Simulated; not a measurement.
**Single-point calculation of C2H3FSi**

System: C2H3FSi.
Method: B3LYP/def2-SVP, RKS.

The geometry was optimised with B3LYP/def2-SVP.

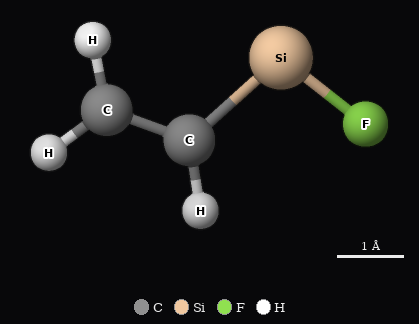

**Figure 1.** The structure (ball-and-stick view, seen on its broad side). Bond lengths as drawn: C–C 1.35 Å, C–H 1.10 Å, C–Si 1.89 Å and F–Si 1.65 Å.

## Results in brief

```csv
quantity,value
outcome,converged
total energy,−467.132034 hartree
basis functions,75
SCF solution under orbital rotations,stable
hardware,"1 thread of Arm Neoverse V1, 24 GiB of memory available, shared host"
wall time,1.7 s
peak memory,0.13 GiB
```

## The input
```yaml
basis:
  gaussian:
    orbitals: def2-SVP
crystal:
  periodic: [false, false, false]
  atoms:
    - {symbol: C, position_ang: [-0.722421, 1.164726, -0.970083]}
    - {symbol: C, position_ang: [-0.733804, -0.177449, -0.858299]}
    - {symbol: Si, position_ang: [0.612372, -0.980157, 0.198403]}
    - {symbol: F, position_ang: [0.181345, -2.561541, 0.027981]}
    - {symbol: H, position_ang: [-1.458380, 1.726287, -1.558688]}
    - {symbol: H, position_ang: [0.041532, 1.773104, -0.465554]}
    - {symbol: H, position_ang: [-1.515145, -0.749569, -1.378461]}
hamiltonian:
  xc: {name: B3LYP}
```

Command:
```bash
dft run molecule.yaml --threads 1 --pin off --max-ram 3480MiB --events-out events.jsonl --progress --plain --runs-dir runs
```

## The program's output
```
Functional definition: B3LYP
  name "B3LYP"
  parameter a0 = 0.2
  parameter ax = 0.72
  parameter ac = 0.81
  exchange = (1 - a0 - ax)*slater_x + ax*b88_x + a0*exact_x
  correlation = (1 - ac)*vwn_rpa_c + ac*lyp_c
834 factors; their error is unknown
mean field evaluation 1: about -12705.0395 eV, gradient 5.1e1 eV
mean field evaluation 2: about -12696.2622 eV, gradient 7.8e1 eV
mean field evaluation 4: about -12711.2163 eV, gradient 5.0e0 eV
mean field evaluation 8: about -12711.2803 eV, gradient 1.2e-1 eV
mean field evaluation 16: about -12711.3100 eV, gradient 1.4e-5 eV
mean field -12711.30999939 eV, -467.1320264423 hartree, gradient 1.4e-5 eV, S^2 0.000000; 0 other end points of the search recorded, 0 dependent functions left out
reference -12711.31020565 eV, -467.1320340222 hartree; 19, 19 occupied and 56, 56 virtual orbitals, 834 factors
Total energy: -12711.31020565 eV, -467.1320340222 hartree
```
